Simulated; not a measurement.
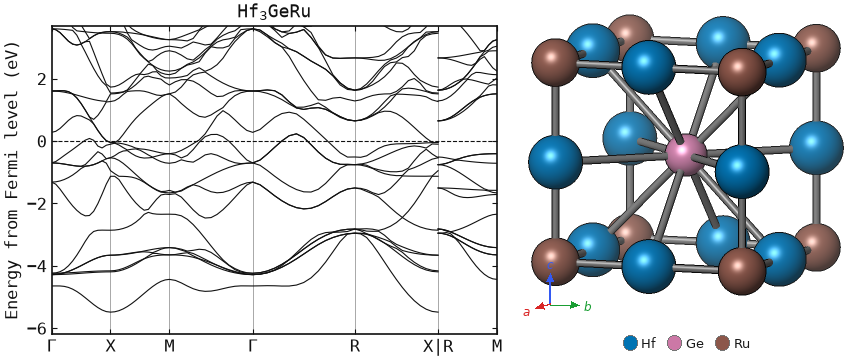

Band structure, beside the structure. Energies are counted from the Fermi level.

Input of the run:

```
crystal:
  lattice:
    - [4.9450011181, 0.0, 0.0]
    - [0.0, 4.9450011181, 0.0]
    - [0.0, 0.0, 4.9450011181]
  atoms:
    - { symbol: Hf, position: [0.5, 0.0, 0.0] }
    - { symbol: Hf, position: [0.0, 0.5, 0.0] }
    - { symbol: Hf, position: [0.0, 0.0, 0.5] }
    - { symbol: Ge, position: [0.5, 0.5, 0.5] }
    - { symbol: Ru, position: [0.0, 0.0, 0.0] }
basis:
  ecutwfc: 420
kpoints:
  mp_grid: { grid: [8, 8, 8] }
  band_path:
    path:
      - [[0.0, 0.0, 0.0], [0.0, 0.5, 0.0], [0.5, 0.5, 0.0], [0.0, 0.0, 0.0], [0.5, 0.5, 0.5], [0.0, 0.5, 0.0]]
      - [[0.5, 0.5, 0.5], [0.5, 0.5, 0.0]]
    npoints: 14
hamiltonian:
  xc: pbe
scf:
  occupations: { method: gaussian, width: 0.1 }
  n_extra_bands: 12
output:
  forces: true
  stress: true
  eigenvalues: true
  populations: true
  dos: { projected: true, de: 0.02, nscf_kmesh: { grid: [10, 10, 10] } }
  bader: true
  write_density: true
  write_potential: true
  elf: true
  volumetric_format: npy
```

Launched with:
```bash
dft run input.yaml --threads 1 --pin off --max-ram 2560MiB --backend cpu --events-out ev --progress --plain --runs-dir out
```

Is there a gap at the Fermi level?

A metal: bands cross the Fermi level along this path.

Which levels at Γ lie nearest to the Fermi level?

At Γ the nearest levels lie 0.70 eV below and 0.28 eV above the Fermi level.

The structure is an invented one, so it need not be a known or stable phase. Spin-orbit coupling is left out, which matters for Hf.

Cost: the PBE single point behind this (5 atoms in its input) took 2.2 min on one thread of Intel Xeon at 2.7 GHz, with a peak memory of 0.7 GiB. The host was shared with other jobs. The program was a development build.
